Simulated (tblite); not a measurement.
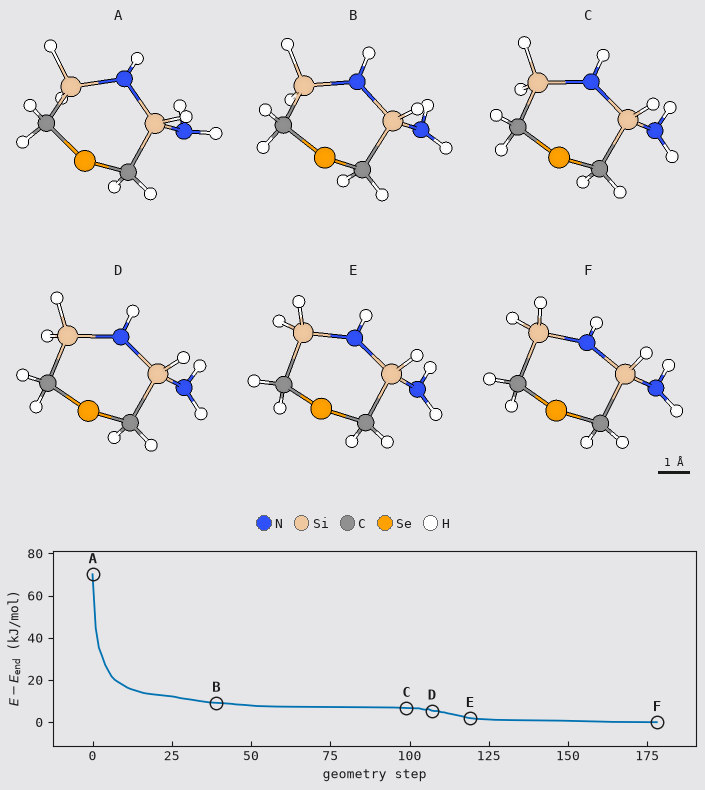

Frames of a relaxation of C₂H₁₀N₂SeSi₂, marked on the history of the run. A ball-and-stick model, seen at a tilt.

Method: GFN2-xTB geometry optimisation, gas phase in tblite 0.8.0. 

Describe the path.

Answer. An H atom moves most after the best rigid fit: 1.39 Å. By element the largest moves are H 1.39 Å, N 0.79 Å, Si 0.38 Å, C 0.34 Å, Se 0.23 Å. Near-neighbour distances that change, for instance: N–Si 1.804 → 1.725 Å, C–Si 1.836 → 1.894 Å, C–Si 1.851 → 1.899 Å, H–N 1.051 → 1.006 Å. Among the angles between lasting bonds that change: Si–N–Si 116.2° → 127.1°, N–Si–H 106.9° → 116.4°, C–Se–C 107.5° → 98.0°. Among other motions, torsion angles change about C–Si by about 70°, C–Se by about 35°. Over 178 geometry steps the energy falls by 70.1 kJ/mol. From step 0 to 39: an H atom moves most (0.51 Å), energy −60.9 kJ/mol. From step 39 to 99: an H atom moves most (0.40 Å), energy −2.46 kJ/mol. From step 99 to 107: an H atom moves most (0.30 Å), energy −1.25 kJ/mol. From step 107 to 119: an H atom moves most (0.53 Å), energy −3.54 kJ/mol. From step 119 to 178: an H atom moves most (0.40 Å), energy −1.92 kJ/mol.

```json
{"step": "0", "E − E(0), kJ/mol": "0.00"}
{"step": "1", "E − E(0), kJ/mol": "-25.44"}
{"step": "2", "E − E(0), kJ/mol": "-34.79"}
{"step": "3", "E − E(0), kJ/mol": "-38.74"}
{"step": "4", "E − E(0), kJ/mol": "-42.96"}
{"step": "5", "E − E(0), kJ/mol": "-45.77"}
{"step": "6", "E − E(0), kJ/mol": "-48.41"}
{"step": "7", "E − E(0), kJ/mol": "-50.01"}
{"step": "8", "E − E(0), kJ/mol": "-51.01"}
{"step": "9", "E − E(0), kJ/mol": "-51.92"}
{"step": "10", "E − E(0), kJ/mol": "-52.87"}
{"step": "19", "E − E(0), kJ/mol": "-56.91"}
{"step": "28", "E − E(0), kJ/mol": "-58.79"}
{"step": "37", "E − E(0), kJ/mol": "-60.78"}
{"step": "45", "E − E(0), kJ/mol": "-61.67"}
{"step": "54", "E − E(0), kJ/mol": "-62.57"}
{"step": "63", "E − E(0), kJ/mol": "-62.81"}
{"step": "72", "E − E(0), kJ/mol": "-62.95"}
{"step": "81", "E − E(0), kJ/mol": "-63.02"}
{"step": "90", "E − E(0), kJ/mol": "-63.09"}
{"step": "98", "E − E(0), kJ/mol": "-63.35"}
{"step": "107", "E − E(0), kJ/mol": "-64.66"}
{"step": "116", "E − E(0), kJ/mol": "-67.13"}
{"step": "125", "E − E(0), kJ/mol": "-68.86"}
{"step": "134", "E − E(0), kJ/mol": "-69.18"}
{"step": "143", "E − E(0), kJ/mol": "-69.34"}
{"step": "151", "E − E(0), kJ/mol": "-69.51"}
{"step": "160", "E − E(0), kJ/mol": "-69.84"}
{"step": "169", "E − E(0), kJ/mol": "-70.07"}
{"step": "178", "E − E(0), kJ/mol": "-70.13"}
```

Run time: the GFN2-xTB geometry optimisation behind this (17 atoms in its input) took 1.6 s of wall time on one thread of Arm Neoverse V1, with a peak memory of 0.18 GiB. The host was shared, so the time is rough.
